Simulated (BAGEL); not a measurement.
**One shape, several levels: doublet C2H5N+**

We compute a comparison of 5 runs (UHF/STO-3G, UHF/3-21G, ROHF/6-31G*, ROHF/6-311+G**, UHF/6-311+G**) of doublet C2H5N+. 

The calculation is run with BAGEL 1.2.2.

## 1. The system as given

C2H5N+ has 8 atoms, charge +1, and is taken as a doublet. As SMILES of the parent species, `[H]/N=C\C`. Geometry: relaxed at PBE0-D4/def2-TZVP. That shape belongs to the parent species and isn't relaxed for this state.

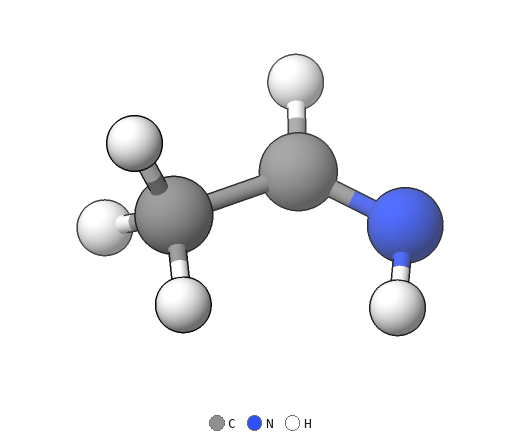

Viewed from a chosen angle; carbon grey, nitrogen blue, hydrogen white.

## 2. The energy at UHF/STO-3G (density fitting with qzvpp-jkfit) (run 1)

File input.json:

```json
{ "bagel": [

{
  "title": "molecule",
  "basis": "sto-3g",
  "df_basis": "qzvpp-jkfit",
  "angstrom": "true",
  "geometry": [
    { "atom": "C", "xyz": [      -0.471200,       0.591900,      -0.316000 ] },
    { "atom": "C", "xyz": [       0.663100,      -0.171000,       0.284300 ] },
    { "atom": "N", "xyz": [       0.697800,      -1.395000,       0.593600 ] },
    { "atom": "H", "xyz": [      -0.168400,       1.032800,      -1.270700 ] },
    { "atom": "H", "xyz": [      -1.342300,      -0.045400,      -0.480200 ] },
    { "atom": "H", "xyz": [      -0.756700,       1.422800,       0.336400 ] },
    { "atom": "H", "xyz": [       1.571900,       0.409700,       0.476500 ] },
    { "atom": "H", "xyz": [      -0.194200,      -1.845700,       0.376100 ] }
  ]
},

{
  "title": "uhf",
  "charge": 1,
  "nopen": 1
},

{
  "title": "print",
  "file": "orbitals.molden",
  "orbitals": "true"
}

]}
```

Run with:

```console
$ BAGEL_NUM_THREADS=1 BAGEL input.json > input.out
```

The program printed:

```text
* using 1 threads per process

  ===============================================================
  ===============================================================

  *** Geometry ***

  { "atom" : "C", "xyz" : [     -0.890439,      1.118529,     -0.597153 ] },
  { "atom" : "C", "xyz" : [      1.253077,     -0.323143,      0.537249 ] },
  { "atom" : "N", "xyz" : [      1.318651,     -2.636168,      1.121741 ] },
  { "atom" : "H", "xyz" : [     -0.318230,      1.951709,     -2.401275 ] },
  { "atom" : "H", "xyz" : [     -2.536579,     -0.085794,     -0.907446 ] },
  { "atom" : "H", "xyz" : [     -1.429956,      2.688702,      0.635704 ] },
  { "atom" : "H", "xyz" : [      2.970460,      0.774221,      0.900454 ] },
  { "atom" : "H", "xyz" : [     -0.366985,     -3.487868,      0.710726 ] },

  Number of auxiliary basis functions:      317

  Since a DF basis is specified, we compute 2- and 3-index integrals:
    o Being stored without compression. Storage requirement is 0.001 GB

  Number of basis functions:       20
  Number of electrons      :       24

    * METHOD: MOLECULE                             0.06

  *** Open-shell HF ***

  === Nuclear Repulsion ===
    71.1596839893

      * DIIS with orbital gradients will be used.

  === UHF iteration (sto-3g) ===
      0       -131.04278678          0.04580465           0.01
      1       -131.11155854          0.02916368           0.01
      2       -131.13347318          0.01625984           0.01
      3       -131.14309669          0.00550868           0.01
      4       -131.14809177          0.00099073           0.01
      5       -131.14875408          0.00052933           0.01
      6       -131.14938463          0.00032475           0.01
      7       -131.14975855          0.00029209           0.01
      8       -131.15055522          0.00025128           0.01
      9       -131.15075336          0.00015838           0.01
     10       -131.15084176          0.00002945           0.01
     11       -131.15084163          0.00002739           0.01
     12       -131.15084225          0.00000306           0.01
     13       -131.15084230          0.00000394           0.01
     14       -131.15084231          0.00000092           0.01
     15       -131.15084231          0.00000038           0.01
     16       -131.15084231          0.00000018           0.01
     17       -131.15084231          0.00000003           0.01
     18       -131.15084231          0.00000002           0.01
     19       -131.15084231          0.00000001           0.01
    * SCF iteration converged.

    * S^2 (UHF) is 0.8956

    * Permanent dipole moment:
           (   -0.096849,     0.438625,    -0.141719) a.u.

    * METHOD: UHF                                  0.15

    * METHOD: PRINT                                0.00

  ===============================================================
```

Run time: 0.34 s. Hardware: 1 thread of Arm Neoverse V1, shared host.

## 3. A single-point energy at UHF/3-21G (density fitting with qzvpp-jkfit) (run 2)

File job.json:

```json
{ "bagel" : [

{
  "title" : "molecule",
  "basis" : "3-21g",
  "df_basis" : "qzvpp-jkfit",
  "angstrom" : true,
  "geometry" : [
    { "atom" : "C", "xyz" : [      -0.471200,       0.591900,      -0.316000 ] },
    { "atom" : "C", "xyz" : [       0.663100,      -0.171000,       0.284300 ] },
    { "atom" : "N", "xyz" : [       0.697800,      -1.395000,       0.593600 ] },
    { "atom" : "H", "xyz" : [      -0.168400,       1.032800,      -1.270700 ] },
    { "atom" : "H", "xyz" : [      -1.342300,      -0.045400,      -0.480200 ] },
    { "atom" : "H", "xyz" : [      -0.756700,       1.422800,       0.336400 ] },
    { "atom" : "H", "xyz" : [       1.571900,       0.409700,       0.476500 ] },
    { "atom" : "H", "xyz" : [      -0.194200,      -1.845700,       0.376100 ] }
  ]
},

{
  "title" : "uhf",
  "charge" : 1,
  "nopen" : 1
},

{
  "title" : "print",
  "file" : "orbitals.molden",
  "orbitals" : true
}

]}
```

Run with:

```console
$ BAGEL_NUM_THREADS=1 BAGEL job.json > job.out
```

The program printed:

```text
* using 1 threads per process

  ===============================================================
  ===============================================================

  *** Geometry ***

  { "atom" : "C", "xyz" : [     -0.890439,      1.118529,     -0.597153 ] },
  { "atom" : "C", "xyz" : [      1.253077,     -0.323143,      0.537249 ] },
  { "atom" : "N", "xyz" : [      1.318651,     -2.636168,      1.121741 ] },
  { "atom" : "H", "xyz" : [     -0.318230,      1.951709,     -2.401275 ] },
  { "atom" : "H", "xyz" : [     -2.536579,     -0.085794,     -0.907446 ] },
  { "atom" : "H", "xyz" : [     -1.429956,      2.688702,      0.635704 ] },
  { "atom" : "H", "xyz" : [      2.970460,      0.774221,      0.900454 ] },
  { "atom" : "H", "xyz" : [     -0.366985,     -3.487868,      0.710726 ] },

  Number of auxiliary basis functions:      317

  Since a DF basis is specified, we compute 2- and 3-index integrals:
    o Being stored without compression. Storage requirement is 0.003 GB

  Number of basis functions:       37
  Number of electrons      :       24

    * METHOD: MOLECULE                             0.07

  *** Open-shell HF ***

  === Nuclear Repulsion ===
    71.1596839893

      * DIIS with orbital gradients will be used.

  === UHF iteration (3-21g) ===
      0       -131.88944905          0.04473414           0.01
      1       -131.95993575          0.03276965           0.01
      2       -131.98212743          0.02330280           0.01
      3       -131.99870938          0.00563908           0.01
      4       -132.00519952          0.00216138           0.01
      5       -132.00670817          0.00083985           0.01
      6       -132.00723760          0.00042334           0.01
      7       -132.00757879          0.00028703           0.01
      8       -132.00787540          0.00020069           0.01
      9       -132.00807983          0.00014231           0.01
     10       -132.00819519          0.00007837           0.01
     11       -132.00823956          0.00003739           0.01
     12       -132.00824845          0.00000890           0.01
     13       -132.00824848          0.00000390           0.01
     14       -132.00824846          0.00000191           0.01
     15       -132.00824850          0.00000070           0.01
     16       -132.00824850          0.00000012           0.01
     17       -132.00824850          0.00000007           0.01
     18       -132.00824850          0.00000004           0.01
     19       -132.00824850          0.00000001           0.01
     20       -132.00824850          0.00000001           0.01
    * SCF iteration converged.

    * S^2 (UHF) is 0.8557

    * Permanent dipole moment:
           (    0.004286,     0.187760,    -0.043887) a.u.

    * METHOD: UHF                                  0.29

    * METHOD: PRINT                                0.00

  ===============================================================
```

It took 0.48 s on 1 thread of Arm Neoverse V1, shared host.

Runs 3 to 4 aren't shown in full; the table further down has their settings and results.

## 4. The energy at UHF/6-311+G(d,p) (density fitting with qzvpp-jkfit) (run 5)

File input.json:

```json
{ "bagel": [

{
  "title": "molecule",
  "basis": "6-311+gss.json",
  "df_basis": "qzvpp-jkfit",
  "angstrom": true,
  "geometry": [
    { "atom": "C", "xyz": [   -0.471200,    0.591900,   -0.316000 ] },
    { "atom": "C", "xyz": [    0.663100,   -0.171000,    0.284300 ] },
    { "atom": "N", "xyz": [    0.697800,   -1.395000,    0.593600 ] },
    { "atom": "H", "xyz": [   -0.168400,    1.032800,   -1.270700 ] },
    { "atom": "H", "xyz": [   -1.342300,   -0.045400,   -0.480200 ] },
    { "atom": "H", "xyz": [   -0.756700,    1.422800,    0.336400 ] },
    { "atom": "H", "xyz": [    1.571900,    0.409700,    0.476500 ] },
    { "atom": "H", "xyz": [   -0.194200,   -1.845700,    0.376100 ] }
  ]
},
{ "title": "uhf", "charge": 1, "nopen": 1 },
{ "title": "print", "file": "orbitals.molden", "orbitals": true }

]}
```

The basis set 6-311+G** is read from a file made from the Basis Set Exchange's data (not shown).

Run with:

```console
$ BAGEL_NUM_THREADS=1 BAGEL input.json > input.out
```

The program printed:

```text
* using 1 threads per process

  ===============================================================
  ===============================================================

  *** Geometry ***

  { "atom" : "C", "xyz" : [     -0.890439,      1.118529,     -0.597153 ] },
  { "atom" : "C", "xyz" : [      1.253077,     -0.323143,      0.537249 ] },
  { "atom" : "N", "xyz" : [      1.318651,     -2.636168,      1.121741 ] },
  { "atom" : "H", "xyz" : [     -0.318230,      1.951709,     -2.401275 ] },
  { "atom" : "H", "xyz" : [     -2.536579,     -0.085794,     -0.907446 ] },
  { "atom" : "H", "xyz" : [     -1.429956,      2.688702,      0.635704 ] },
  { "atom" : "H", "xyz" : [      2.970460,      0.774221,      0.900454 ] },
  { "atom" : "H", "xyz" : [     -0.366985,     -3.487868,      0.710726 ] },

  Number of auxiliary basis functions:      317

  Since a DF basis is specified, we compute 2- and 3-index integrals:
    o Being stored without compression. Storage requirement is 0.023 GB

  Number of basis functions:       96
  Number of electrons      :       24

    * METHOD: MOLECULE                             0.12

  *** Open-shell HF ***

  === Nuclear Repulsion ===
    71.1596839893

      * DIIS with orbital gradients will be used.

  === UHF iteration (6-311+gss.json) ===
      0       -132.55888517          0.04372568           0.05
      1       -132.70027906          0.02871696           0.05
      2       -132.73607417          0.02036099           0.05
      3       -132.76955340          0.00480361           0.05
      4       -132.77715675          0.00288925           0.05
      5       -132.78326479          0.00115548           0.05
      6       -132.78461176          0.00037730           0.05
      7       -132.78492831          0.00022974           0.05
      8       -132.78518167          0.00012151           0.05
      9       -132.78531988          0.00007610           0.05
     10       -132.78539891          0.00004620           0.05
     11       -132.78544195          0.00002719           0.05
     12       -132.78545820          0.00001463           0.05
     13       -132.78546142          0.00000600           0.05
     14       -132.78546146          0.00000261           0.05
     15       -132.78546148          0.00000092           0.05
     16       -132.78546148          0.00000056           0.05
     17       -132.78546148          0.00000027           0.05
     18       -132.78546148          0.00000012           0.05
     19       -132.78546148          0.00000005           0.05
     20       -132.78546148          0.00000002           0.05
     21       -132.78546148          0.00000001           0.05
    * SCF iteration converged.

    * S^2 (UHF) is 0.8308

    * Permanent dipole moment:
           (   -0.015676,     0.200834,    -0.054374) a.u.

    * METHOD: UHF                                  1.26

    * METHOD: PRINT                                0.02

  ===============================================================
```

Wall time 1.6 s (1 thread of Arm Neoverse V1, shared host).

## 5. The series

```
run                                                                level  energy (Eh)   ⟨S²⟩  wall time
  1                        UHF/STO-3G (density fitting with qzvpp-jkfit)  -131.150842  0.896     0.34 s
  2                         UHF/3-21G (density fitting with qzvpp-jkfit)  -132.008249  0.856     0.48 s
  3  ROHF/6-31G* (density fitting with qzvpp-jkfit, spherical functions)  -132.740258  0.750     0.75 s
  4                    ROHF/6-311+G** (density fitting with qzvpp-jkfit)  -132.778601  0.750      1.5 s
  5                     UHF/6-311+G** (density fitting with qzvpp-jkfit)  -132.785461  0.831      1.6 s
```

## 6. Summary of results

| quantity | value |
| --- | --- |
| run 5: total energy | -132.78546 Eh |
| run 5: ⟨S²⟩ | 0.831 |

**Reading.** In run 1 the basis is minimal, so the values are rough. Spin contamination of the reference: run 1 ⟨S²⟩ = 0.90, run 2 ⟨S²⟩ = 0.86. All runs together took 4.6 s, the longest 1.6 s.
